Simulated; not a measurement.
**armchair VS2 nanoribbon (N = 6, bare edges): bands by functional and under strain**

Aim: is the armchair VS2 nanoribbon (N = 6, bare edges) a metal or a semiconductor?

Program: an electronic-structure code. Level of theory: DFT PBE, plane waves, PAW; relaxation of a wire's period, in the first sound run; inputs show where later runs differ. Results are calculated unless marked as measured.

### 1. Set-up

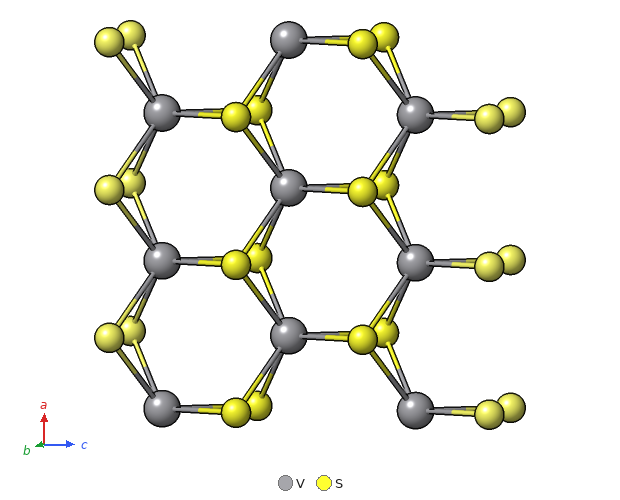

Start, viewed from the side, with the c axis across the page; vanadium grey, sulfur yellow. Some periodic images of atoms are drawn too.

The cell holds 18 atoms: 6 V and 12 S. Its edges and angles: a = 14.925 Å, b = 9.980 Å, c = 5.491 Å, α = 90.0°, β = 90.0°, γ = 90.0°. Vacuum lies along a and b. The structure's axis is c.

### 2. Relaxation of atoms and period

Band widths follow the bond lengths, so the wire is relaxed first. The atoms and the third cell vector are free; the box across stays fixed as vacuum. Moments are seeded so that a magnetic state can form if it lies lower. A Fermi-Dirac smearing is set since the result may be a metal. The pressure printed is a third of the stress's trace over the whole box, vacuum included; only the stress along the axis is relaxed.

File input.yaml:

```yaml
crystal:
  lattice:
    - [14.925, 0.0, 0.0]
    - [0.0, 9.98, 0.0]
    - [0.0, 0.0, 5.49060106]
  atoms:
    - { symbol: V, position: [0.234505863, 0.5, 0.0], spin: 0.3 }
    - { symbol: V, position: [0.446901173, 0.5, 0.0] }
    - { symbol: V, position: [0.659296482, 0.5, 0.0] }
    - { symbol: S, position: [0.234505863, 0.649298597, 0.333333333] }
    - { symbol: S, position: [0.234505863, 0.350701403, 0.333333333] }
    - { symbol: S, position: [0.446901173, 0.649298597, 0.333333333] }
    - { symbol: S, position: [0.446901173, 0.350701403, 0.333333333] }
    - { symbol: S, position: [0.659296482, 0.649298597, 0.333333333] }
    - { symbol: S, position: [0.659296482, 0.350701403, 0.333333333] }
    - { symbol: V, position: [0.340703518, 0.5, 0.5] }
    - { symbol: V, position: [0.553098827, 0.5, 0.5] }
    - { symbol: V, position: [0.765494137, 0.5, 0.5], spin: 0.3 }
    - { symbol: S, position: [0.340703518, 0.649298597, 0.833333333] }
    - { symbol: S, position: [0.340703518, 0.350701403, 0.833333333] }
    - { symbol: S, position: [0.553098827, 0.649298597, 0.833333333] }
    - { symbol: S, position: [0.553098827, 0.350701403, 0.833333333] }
    - { symbol: S, position: [0.765494137, 0.649298597, 0.833333333] }
    - { symbol: S, position: [0.765494137, 0.350701403, 0.833333333] }
magnetization:
  spin_polarized: true
kpoints:
  mp_grid: { grid: [1, 1, 15] }
scf:
  occupations: { method: fermi_dirac, width: 0.05 }
hamiltonian:
  xc: pbe
relax:
  cell: { fix: [a, b, alpha, beta, gamma] }
  max_steps: 60
```

Launch:

```bash
$ dft run input.yaml --threads 4 --pin off --max-ram 16384MiB --backend cpu --events-out ev --progress --plain --runs-dir out
```

Numbers of over 12 decimals in the logs are rounded to 6 here.

Output:

```text
Engine: dft, aarch64-unknown-linux-gnu
Pseudopotentials: kind: paw
Pseudopotential: V, paw, valence charge 13, recommended cutoff 420 eV (normal), V.paw
Pseudopotential: S, paw, valence charge 6, recommended cutoff 420 eV (normal), S.paw
Functional definition: PBE
  parameter kappa = 0.804
  parameter beta = 0.066725
  exchange = pbe_x(kappa = kappa, mu = beta*pi^2/3)
  correlation = pbe_c(beta = beta)
Crystal: 18 atoms, lattice volume = 817.833 Å³
Basis set: ecut = 420 eV, 15951 PW (Γ), exchange–correlation on 200×144×80 points (8 copies of the dense FFT grid, shifted against one another)
Bands: 94, of which v1, the nominal top of the filled ones, is band 75 counted from 1 (74 counted from 0)
Symmetry: 4 space group operations
Space group: Pmc21 (ITA 26), of the structure as read, at distance tolerance 9.4e-5 Å
Magnetic group: BNS 26.66 (UNI 164), of the structure as read, at distance tolerance 9.4e-5 Å
k-points: 8 of 15 (time reversal used)
Non-local potential: V, projectors of the file, l = 0: 3, l = 1: 2, l = 2: 3, l = 3: 1
Non-local potential: S, projectors of the file, l = 0: 2, l = 1: 2, l = 2: 2
PAW form: soft (Blöchl's): semilocal exchange-correlation on the pseudo side does not see the compensation charge
PAW one-centre angular grid: V, 590 points (default); XC on 64 Gauss nodes
PAW one-centre angular grid: S, 110 points (default); XC on 64 Gauss nodes
Initial density: superposition of atomic densities (neutral atoms: chi_scale 0, normalization atom)
Starting moments: Σ|m| = 0.6 μB on 2 of 18 sites
Initial wavefunctions: pseudopotential atomic-orbital guess
Functional: x = pbe(κ = 0.804, μ = 0.219515), c = pbe(β = 0.066725)
SCF iter   1: F=—  HF=-28315.381488 eV  |F-HF|=—  |Δ(HF+E_count)|=         —  Δρ=2.10e-2 (↑2.10e-2 ↓1.93e-2)  dr2=3.48e1  dr2_m=1.68e-2  M=0.194 μB ∫|m|=0.624 μB  β_m=0.30  ethr=3.10e-3  ⟨swp⟩=7.0  Hψ=6221  notcnv=0
Mixer restart at iter 1: flushing history
preconditioner: auto → LDOS  [metal: Δε(μ)=0.018 eV  Ē_g=6.653 eV  σ=0.050 eV  W_gap=0.09  n_scr=112 (ndim 8)  ℏωp=13.1 eV  f_vac=0.508  D(μ)=18.10/eV (n_scr^D=108)]
spin=Collinear: LDOS preconditioning applied to the charge; magnetization (m = ρ↑ − ρ↓) channel mixes plain (no charge-response kernel on spin).
SCF iter   2: F=—  HF=-28310.119139 eV  |F-HF|=—  |Δ(HF+E_count)|=    5.26e0  Δρ=1.06e-2 (↑1.06e-2 ↓1.04e-2)  dr2=1.08e1  dr2_m=4.04e-3  M=0.303 μB ∫|m|=0.700 μB  β_m=0.43  ethr=3.10e-3  ⟨swp⟩=3.0  Hψ=2684  notcnv=0  defer=86
SCF iter   3: F=—  HF=-28308.486033 eV  |F-HF|=—  |Δ(HF+E_count)|=    1.63e0  Δρ=3.79e-3 (↑3.79e-3 ↓3.76e-3)  dr2=5.57e-1  dr2_m=6.23e-3  M=0.443 μB ∫|m|=0.880 μB  β_m=0.53  ethr=3.10e-3  ⟨swp⟩=2.5  Hψ=2355  notcnv=0  defer=86
SCF iter   4: F=—  HF=-28308.550174 eV  |F-HF|=—  |Δ(HF+E_count)|=   6.41e-2  Δρ=2.22e-3 (↑2.22e-3 ↓2.16e-3)  dr2=1.84e-1  dr2_m=8.99e-3  M=0.493 μB ∫|m|=1.118 μB  β_m=0.77  ethr=3.71e-4  ⟨swp⟩=3.4  Hψ=2374  notcnv=0  defer=62
SCF iter   5: F=—  HF=-28308.989064 eV  |F-HF|=—  |Δ(HF+E_count)|=         —  Δρ=1.23e-2 (↑1.23e-2 ↓1.08e-2)  dr2=2.79e-1  dr2_m=9.62e-1  M=1.860 μB ∫|m|=3.347 μB  β_m=1.00  ethr=1.23e-4  ⟨swp⟩=2.9  Hψ=2495  notcnv=0  defer=62  κ⁻¹=8.5e-4(r=3)
SCF iter   6: F=—  HF=-28308.850133 eV  |F-HF|=—  |Δ(HF+E_count)|=         —  Δρ=6.55e-3 (↑6.55e-3 ↓3.04e-3)  dr2=3.05e-1  dr2_m=1.57e-1  M=0.934 μB ∫|m|=5.131 μB  β_m=0.77  ethr=3.33e-5  ⟨swp⟩=3.0  Hψ=3136  notcnv=0  defer=62
SCF iter   7: F=—  HF=-28308.869294 eV  |F-HF|=—  |Δ(HF+E_count)|=   1.92e-2  Δρ=2.55e-3 (↑2.55e-3 ↓2.14e-3)  dr2=2.41e-2  dr2_m=3.74e-2  M=0.496 μB ∫|m|=5.742 μB  β_m=0.88  ethr=3.33e-5  ⟨swp⟩=2.7  Hψ=3216  notcnv=0  defer=57
SCF iter   8: F=—  HF=-28308.892466 eV  |F-HF|=—  |Δ(HF+E_count)|=   2.32e-2  Δρ=2.41e-3 (↑1.53e-3 ↓2.41e-3)  dr2=7.21e-2  dr2_m=2.42e-2  M=-0.046 μB ∫|m|=6.371 μB  β_m=0.94  ethr=1.61e-5  ⟨swp⟩=2.5  Hψ=2703  notcnv=0  defer=57
SCF iter   9: F=—  HF=-28308.959503 eV  |F-HF|=—  |Δ(HF+E_count)|=         —  Δρ=3.27e-3 (↑3.18e-3 ↓3.27e-3)  dr2=1.22e-2  dr2_m=7.55e-2  M=-0.830 μB ∫|m|=7.380 μB  β_m=0.94  ethr=1.61e-5  ⟨swp⟩=2.4  Hψ=2805  notcnv=0  defer=57
SCF iter  10: F=—  HF=-28308.963330 eV  |F-HF|=—  |Δ(HF+E_count)|=   3.83e-3  Δρ=1.62e-3 (↑1.56e-3 ↓1.62e-3)  dr2=8.79e-3  dr2_m=1.79e-2  M=-1.006 μB ∫|m|=7.653 μB  β_m=0.97  ethr=8.14e-6  ⟨swp⟩=2.0  Hψ=2914  notcnv=0  defer=57
SCF iter  11: F=—  HF=-28308.968685 eV  |F-HF|=—  |Δ(HF+E_count)|=   5.36e-3  Δρ=1.16e-3 (↑1.16e-3 ↓8.40e-4)  dr2=1.74e-2  dr2_m=4.90e-3  M=-1.067 μB ∫|m|=7.771 μB  β_m=0.79  ethr=5.86e-6  ⟨swp⟩=2.1  Hψ=2975  notcnv=0  defer=59
SCF iter  12: F=—  HF=-28308.964182 eV  |F-HF|=—  |Δ(HF+E_count)|=   4.50e-3  Δρ=3.60e-4 (↑3.60e-4 ↓2.47e-4)  dr2=7.71e-4  dr2_m=6.21e-4  M=-1.116 μB ∫|m|=7.831 μB  β_m=0.89  ethr=5.86e-6  ⟨swp⟩=2.0  Hψ=2738  notcnv=0  defer=57
SCF iter  13: F=—  HF=-28308.964334 eV  |F-HF|=—  |Δ(HF+E_count)|=   1.51e-4  Δρ=2.08e-4 (↑1.52e-4 ↓2.08e-4)  dr2=2.81e-4  dr2_m=1.99e-4  M=-1.148 μB ∫|m|=7.890 μB  β_m=0.82  ethr=5.14e-7  ⟨swp⟩=2.2  Hψ=2658  notcnv=0  defer=57
SCF iter  14: F=—  HF=-28308.964341 eV  |F-HF|=—  |Δ(HF+E_count)|=   6.95e-6  Δρ=8.39e-5 (↑7.43e-5 ↓8.39e-5)  dr2=6.99e-5  dr2_m=3.74e-5  M=-1.147 μB ∫|m|=7.885 μB  β_m=0.91  ethr=1.87e-7  ⟨swp⟩=2.0  Hψ=2333  notcnv=0  defer=57
SCF iter  15: F=—  HF=-28308.964363 eV  |F-HF|=—  |Δ(HF+E_count)|=   2.20e-5  Δρ=3.24e-5 (↑3.06e-5 ↓3.24e-5)  dr2=1.55e-5  dr2_m=4.13e-6  M=-1.145 μB ∫|m|=7.878 μB  β_m=0.89  ethr=4.66e-8  ⟨swp⟩=2.0  Hψ=2543  notcnv=0  defer=57
SCF iter  16: F=—  HF=-28308.964365 eV  |F-HF|=—  |Δ(HF+E_count)|=   1.99e-6  Δρ=1.87e-5 (↑1.87e-5 ↓1.41e-5)  dr2=2.17e-6  dr2_m=1.59e-6  M=-1.147 μB ∫|m|=7.876 μB  β_m=0.83  ethr=1.03e-8  ⟨swp⟩=2.0  Hψ=2648  notcnv=0  defer=57
SCF iter  17: F=—  HF=-28308.964364 eV  |F-HF|=—  |Δ(HF+E_count)|=   1.81e-7  Δρ=8.38e-6 (↑8.38e-6 ↓5.25e-6)  dr2=5.53e-7  dr2_m=2.59e-7  M=-1.147 μB ∫|m|=7.878 μB  β_m=0.86  ethr=1.45e-9  ⟨swp⟩=2.4  Hψ=2666  notcnv=0  defer=57
SCF iter  18: F=—  HF=-28308.964365 eV  |F-HF|=—  |Δ(HF+E_count)|=   2.05e-7  Δρ=2.97e-6 (↑2.97e-6 ↓2.48e-6)  dr2=1.08e-7  dr2_m=3.62e-8  M=-1.148 μB ∫|m|=7.878 μB  β_m=0.88  ethr=3.69e-10  ⟨swp⟩=2.3  Hψ=2695  notcnv=0  defer=57
SCF iter  19: F=—  HF=-28308.964365 eV  |F-HF|=—  |Δ(HF+E_count)|=   2.92e-8  Δρ=2.42e-6 (↑2.42e-6 ↓9.93e-7)  dr2=1.17e-7  dr2_m=7.79e-9  M=-1.148 μB ∫|m|=7.878 μB  β_m=0.80  ethr=7.20e-11  ⟨swp⟩=2.8  Hψ=2724  notcnv=0  defer=57
[...]
Initial wavefunctions: pseudopotential atomic-orbital guess (no wavefunctions were taken with the density)
iter 1 solved again at ethr=2.25e-6 eV; its pass at ethr=3.10e-3 eV (dr2=3.37e-3 eV) is discarded
SCF iter   1: F=—  HF=-28309.923777 eV  |F-HF|=—  |Δ(HF+E_count)|=         —  Δρ=3.42e-6 (↑3.42e-6 ↓3.35e-6)  dr2=1.01e-7  dr2_m=3.57e-9  M=-2.029 μB ∫|m|=3.545 μB  β_m=0.65  ethr=2.25e-6  ⟨swp⟩=3.2  Hψ=9763  notcnv=0
eigensolver tolerance schedule: the retry pair's looser diagonalisation over-reported the residual by 33362.28 of it (diagonalisation noise at an unbounded share of the residual, at the tolerance the schedule requests for it); recorded, not acted on — ethr = c·dr2/N_el stays at c = 1.0e-1
preconditioner: auto → LDOS  [metal: Δε(μ)=0.031 eV  Ē_g=6.466 eV  σ=0.050 eV  W_gap=0.15  n_scr=94 (ndim 8)  ℏωp=13.2 eV  f_vac=0.542  D(μ)=6.16/eV (n_scr^D=16)]
spin=Collinear: LDOS preconditioning applied to the charge; magnetization (m = ρ↑ − ρ↓) channel mixes plain (no charge-response kernel on spin).
SCF iter   2: F=—  HF=-28309.923507 eV  |F-HF|=—  |Δ(HF+E_count)|=   2.70e-4  Δρ=1.95e-6 (↑1.84e-6 ↓1.95e-6)  dr2=1.10e-7  dr2_m=9.13e-10  M=-2.029 μB ∫|m|=3.545 μB  β_m=0.50  ethr=6.74e-11  ⟨swp⟩=4.0  Hψ=4813  notcnv=0
SCF iter   3: F=—  HF=-28309.923507 eV  |F-HF|=—  |Δ(HF+E_count)|=   2.06e-9  Δρ=9.34e-7 (↑9.34e-7 ↓8.50e-7)  dr2=1.07e-8  dr2_m=5.32e-10  M=-2.029 μB ∫|m|=3.545 μB  β_m=0.61  ethr=6.74e-11  ⟨swp⟩=2.0  Hψ=1949  notcnv=0
SCF iter   4: F=—  HF=-28309.923507 eV  |F-HF|=—  |Δ(HF+E_count)|=   8.29e-9  Δρ=5.18e-7 (↑2.98e-7 ↓5.18e-7)  dr2=5.48e-9  dr2_m=2.29e-10  M=-2.029 μB ∫|m|=3.545 μB  β_m=0.59  ethr=7.13e-12  ⟨swp⟩=2.0  Hψ=2105  notcnv=0
SCF iter   5: F=—  HF=-28309.923507 eV  |F-HF|=—  |Δ(HF+E_count)|=  4.80e-10  Δρ=1.78e-7 (↑1.66e-7 ↓1.78e-7)  dr2=2.20e-10  dr2_m=1.52e-10  M=-2.029 μB ∫|m|=3.545 μB  β_m=0.75  ethr=3.66e-12  ⟨swp⟩=2.0  Hψ=2016  notcnv=0
SCF iter   6: F=—  HF=-28309.923507 eV  |F-HF|=—  |Δ(HF+E_count)|=  2.22e-10  Δρ=1.32e-7 (↑1.31e-7 ↓1.32e-7)  dr2=1.27e-10  dr2_m=1.08e-10  M=-2.029 μB ∫|m|=3.545 μB  β_m=0.87  ethr=1.00e-12  ⟨swp⟩=2.4  Hψ=1920  notcnv=0
SCF iter   7: F=-28309.923507 eV  HF=-28309.923507 eV  |F-HF|=8.73e-11  |Δ(HF+E_count)|=  6.18e-11  Δρ=9.15e-8 (↑7.12e-8 ↓9.15e-8)  dr2=9.30e-11  dr2_m=3.67e-11  M=-2.029 μB ∫|m|=3.545 μB  ethr=1.00e-12  ⟨swp⟩=3.0  Hψ=5034  notcnv=0
SCF 9 converged in 7 iterations: F = -28309.923507 eV  dr2 = 9.30e-11
relax step   9: F+E_penalty+E_count = -28309.92350668 eV  Δ(F+E_penalty+E_count) = +3.995e-4 eV  max|allowed force component| = 3.417e-3 eV/Å  Δτ_max = 0.0000 Å  P = +0.022 GPa  Ω = 810.822 Å³  fix = [a, b, alpha, beta, gamma]  reactions: a -0.005, b +0.063 GPa  stress off target by 7.33e-3 GPa on what of the cell is left free  SCF on the basis re-selected at this cell (its energy is not comparable with the rows above)  (7 SCF iters)
basis re-selected at this cell: Δ(F+E_penalty+E_count) = +3.995e-4 eV, ΔP = +0.001 GPa vs the last step (what re-selecting the basis moved, of the pressure what is left beyond the Pulay correction that the steps carried, after the strain that the cell walked since its last selection, with what the two solves' SCF thresholds leave and, on support functions, any second-order correction that the steps lacked; it is no m [...]
SCF converged after 7 iterations
Magnetization: -2.0287 μB (73.9856 up, 76.0144 down)
Absolute magnetization: 3.5611 μB (∫|ρ↑−ρ↓|, with the PAW one-centre terms)
Spin contamination: 0.3723 ħ² per cell (⟨S²⟩ above its minimum at these occupations)
Per-site moments (μB) at R_I (Å): [(0.203667, 0.914594), (-0.215299, 0.964335), (0.054779, 0.954774), (-0.308237, 0.938580), (-0.308237, 0.938580), (-0.00465859, 0.954774), (-0.00465859, 0.954774), (-0.016128, 0.914594), (-0.016128, 0.914594), (0.054779, 0.954774), (-0.215299, 0.964335), (0.203667, 0.914594), (-0.016128, 0.914594), (-0.016128, 0.914594), (-0.00465859, 0.954774), (-0.00465859, 0.954774), (-0.308237, 0.938580), (-0.308237, 0.938580)]
Free energy (F): -28309.923507 eV
Harris-Foulkes:  -28309.923507 eV  (|F-HF|=8.73e-11)
Internal energy: -28309.871320 eV  (E = F + TS)
E sigma→0 (E₀):  -28309.897413 eV
Entropy (-TS):   -0.052187 eV (-2.899 meV/atom)
Fermi energy:    0.284061 eV
--- Per-component energies (eV) ---
  E_band       = -2639.812190
  E_kinetic    = 3294.445742
  E_local      = -43069.391303  (includes V_loc(G=0)·N_el)
  E_nonlocal   = 63.740510
  E_hartree    = 20173.706872
  E_xc         = -1944.234790
  E_vxc        = -2035.909418  (∫ρ·V_xc dr)
  E_paw        = -13876.260554  (= ΣΔE_a)
  E_vpaw       = -1240.112271  (= ΣTr[D̂ρ^β])
  E_aug_tail   = 0.001607  (compensation charges beyond the density's cutoff)
  E_ewald      = 7048.120596
  E_smearing   = -0.052187  (= −TS)
  E_closure    = 0.000000  (closes the sum)
  Σ components = -28309.923507   (vs F -28309.923507, Δ=0.00e0)
--- Forces (eV/Å), atoms counted from 1 ---
  atom   1  V     -0.00034005    -0.00000000    -0.00341764
  atom   2  V     -0.00058975     0.00000000     0.00210774
  atom   3  V     -0.00067556    -0.00000000    -0.00088388
  atom   4  S     -0.00044274     0.00197092     0.00187270
  atom   5  S     -0.00044274    -0.00197092     0.00187270
  atom   6  S      0.00125709     0.00099911    -0.00069347
  atom   7  S      0.00125709    -0.00099911    -0.00069347
  atom   8  S      0.00017688     0.00015775    -0.00008326
  atom   9  S      0.00017688    -0.00015775    -0.00008326
  atom  10  V      0.00067556    -0.00000000    -0.00088388
  atom  11  V      0.00058975     0.00000000     0.00210774
  atom  12  V      0.00034005    -0.00000000    -0.00341764
  atom  13  S     -0.00017688     0.00015775    -0.00008326
  atom  14  S     -0.00017688    -0.00015775    -0.00008326
  atom  15  S     -0.00125709     0.00099911    -0.00069347
  atom  16  S     -0.00125709    -0.00099911    -0.00069347
  atom  17  S      0.00044274     0.00197092     0.00187270
  atom  18  S      0.00044274    -0.00197092     0.00187270
  max |Σ_I F_I| component: 3.67e-6 eV/Å
--- Stress (GPa, compression-positive) ---
       -0.004576      -0.000000       0.000000
       -0.000000       0.063178       0.000000
        0.000000       0.000000       0.007334
  P = ⅓ Tr σ = 0.0220 GPa (0.220 kbar)
--- Relaxed structure (8 steps of the walk, 8 accepted, 1 SCFs on fresh bases) ---
  F+E_penalty+E_count = -28309.92350668 eV   max|allowed force component| = 3.417e-3 eV/Å   (the final SCF, on the basis selected at the relaxed cell)
  cell:  # Å, volume = 810.8218 Å³
    - [14.925, 0.0, 0.0]
    - [0.0, 9.98, 0.0]
    - [0.0, 0.0, 5.443529]
  atoms:
    - { symbol: V, position: [0.264948, 0.500000, 0.00760777] }
    - { symbol: V, position: [0.445835, 0.500000, 0.010235] }
    - { symbol: V, position: [0.655735, 0.500000, -0.00764331] }
    - { symbol: S, position: [0.228440, 0.634371, 0.330110] }
    - { symbol: S, position: [0.228440, 0.365629, 0.330110] }
    - { symbol: S, position: [0.448113, 0.650607, 0.339106] }
    - { symbol: S, position: [0.448113, 0.349393, 0.339106] }
    - { symbol: S, position: [0.656671, 0.660532, 0.325685] }
    - { symbol: S, position: [0.656671, 0.339468, 0.325685] }
    - { symbol: V, position: [0.344265, 0.500000, 0.492357] }
    - { symbol: V, position: [0.554165, 0.500000, 0.510235] }
    - { symbol: V, position: [0.735052, 0.500000, 0.507608] }
    - { symbol: S, position: [0.343329, 0.660532, 0.825685] }
    - { symbol: S, position: [0.343329, 0.339468, 0.825685] }
    - { symbol: S, position: [0.551887, 0.650607, 0.839106] }
    - { symbol: S, position: [0.551887, 0.349393, 0.839106] }
    - { symbol: S, position: [0.771560, 0.634371, 0.830110] }
    - { symbol: S, position: [0.771560, 0.365629, 0.830110] }
```

Run time: 10 min. Hardware: 4 threads of Arm Neoverse V1, shared host; peak memory 2.2 GiB; 40 min of CPU time.

Step by step:

| step | energy less that of the first step (eV) | largest force component (eV/Å) | pressure (GPa) | volume (Å³) |
| --- | --- | --- | --- | --- |
| 1 | 0.0000 | 1.5134 | -1.00 | 817.83 |
| 2 | -0.6234 | 0.7816 | -0.40 | 810.84 |
| 3 | -0.8685 | 0.4389 | 0.17 | 814.17 |
| 4 | -0.9339 | 0.3788 | 0.08 | 808.35 |
| 5 | -0.9565 | 0.0651 | -0.01 | 809.57 |
| 6 | -0.9589 | 0.0306 | 0.04 | 810.10 |
| 7 | -0.9595 | 0.0165 | 0.02 | 810.65 |
| 8 | -0.9595 | 0.0034 | 0.02 | 810.82 |
| 9* | -0.9591 | 0.0034 | 0.02 | 810.82 |

Relaxation steps marked * repeat the geometry before them on a plane-wave basis chosen anew for their cell, so energy and pressure can jump there.

Forces are held to the 4 operations that the run works with; a distortion that breaks them can't arise in this run.

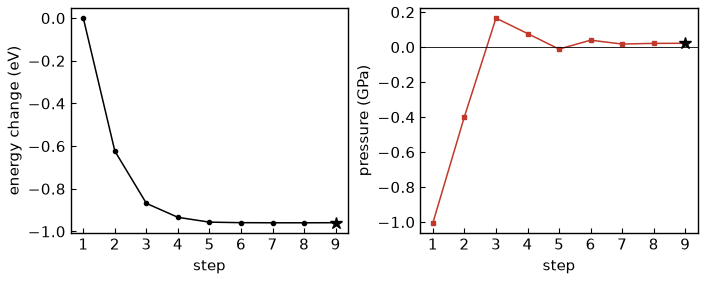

Energy and pressure along the relaxation. Stars mark steps on a basis chosen anew.

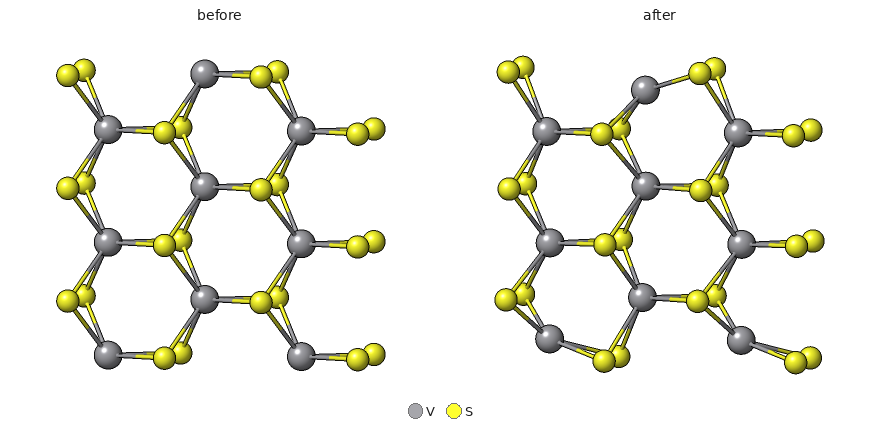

Before and after, at one scale.

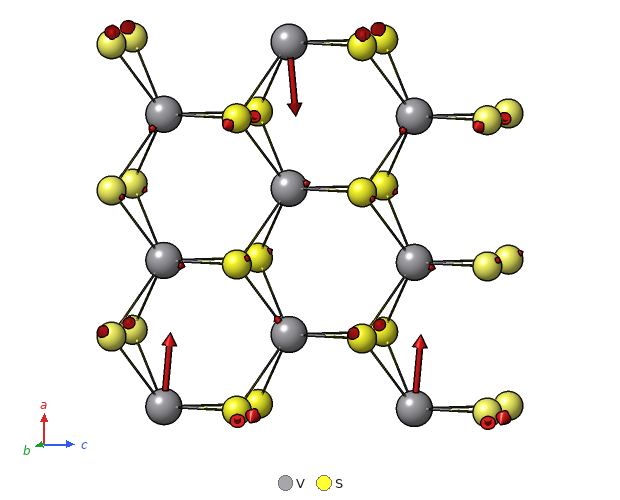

Displacements in the relaxation, exaggerated, measured against the changing cell; the longest in the cell stands for 0.46 Å. Some periodic images of atoms are drawn too.

| cell as run | before | after | change |
| --- | --- | --- | --- |
| c (Å) | 5.491 | 5.444 | -0.9 % |

The atoms that moved most (Å, along periodic axes as changes of fractional coordinates times the final cell, across vacuum about the mean position):

| atom | dx | dy | dz | length |
| --- | --- | --- | --- | --- |
| V1 | 0.454 | 0.000 | 0.041 | 0.456 |
| V12 | -0.454 | 0.000 | 0.041 | 0.456 |
| S5 | -0.091 | 0.149 | -0.018 | 0.175 |
| S4 | -0.091 | -0.149 | -0.018 | 0.175 |
| S18 | 0.091 | 0.149 | -0.018 | 0.175 |
| S17 | 0.091 | -0.149 | -0.018 | 0.175 |
| S13 | 0.039 | 0.112 | -0.042 | 0.126 |
| S8 | -0.039 | 0.112 | -0.042 | 0.126 |

Numbers from this step:

```
energy at zero smearing    : -28309.8974 eV
total moment               : -2.029 μB
absolute moment            : 3.561 μB
cell length along the wire : 5.444 Å
```

(Continued in part 2 of 4.)

[Logs are printed without paths, hosts, clocks, repeated set-up lines and the standing remarks that a program may print on its own settings, such as how far it seeks lower states.]

[Hosts, paths, dates, database ids (printed as entryN), source tags and the programs' standing remarks are cut or masked in the printed files.]
